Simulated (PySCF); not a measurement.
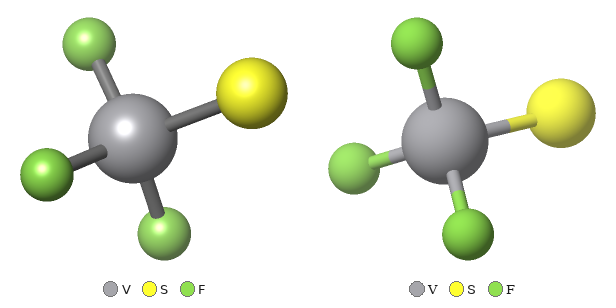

Two views of one molecule.

The species is neutral and a spin singlet. The computed structure is the end point of a PBE/def2-SVP optimisation.

### Give the formula.

VSF₃, 5 atoms: 1 vanadium, 1 sulfur and 3 fluorine.

### Give the symmetry (Schoenflies symbol).

C3v.

The search tried a few shapes and spins; others may lie lower.

The calculation behind this (5 atoms in its input) took 22 s of wall time on 4 threads (processor not recorded).
